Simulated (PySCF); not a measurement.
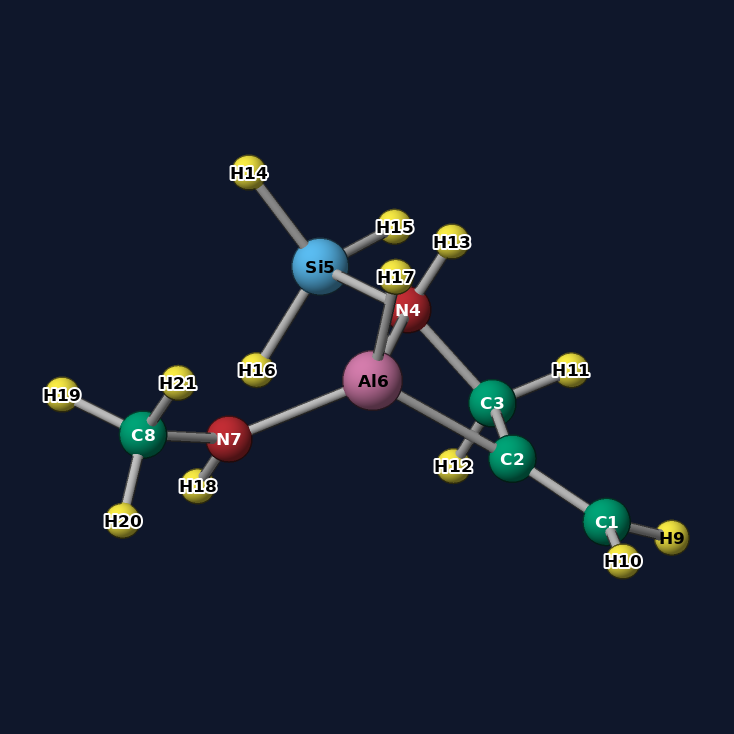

The questions are on isotropic NMR shieldings of the H atoms. Computed geometry: GFN2-xTB optimisation. No frequency run is at hand to confirm it as a minimum. Properties computed with GIAO PBE0/pcSseg-1 NMR shielding, non-relativistic, gas phase (PySCF 2.14.0).

List the isotropic NMR shieldings of the H atoms.

```json
{"atom": "H9", "σ (ppm)": "25.70"}
{"atom": "H10", "σ (ppm)": "26.15"}
{"atom": "H11", "σ (ppm)": "27.88"}
{"atom": "H12", "σ (ppm)": "28.17"}
{"atom": "H13", "σ (ppm)": "30.53"}
{"atom": "H14", "σ (ppm)": "27.02"}
{"atom": "H15", "σ (ppm)": "27.18"}
{"atom": "H16", "σ (ppm)": "27.30"}
{"atom": "H17", "σ (ppm)": "27.27"}
{"atom": "H18", "σ (ppm)": "31.29"}
{"atom": "H19", "σ (ppm)": "28.61"}
{"atom": "H20", "σ (ppm)": "28.59"}
{"atom": "H21", "σ (ppm)": "28.73"}
```

The geometry is semi-empirical. Around Al, Si such bond lengths and angles can be off by a tenth of an ångström or more and by several degrees, and values that hang on the shape move with them.

Timing: the PBE0/pcSseg-1 NMR shielding run behind this (21 atoms in its input) took 50 s (wall time) on one thread of Arm Neoverse V2, with a peak memory of 1 GiB. The host was shared with other jobs, which can slow a run.
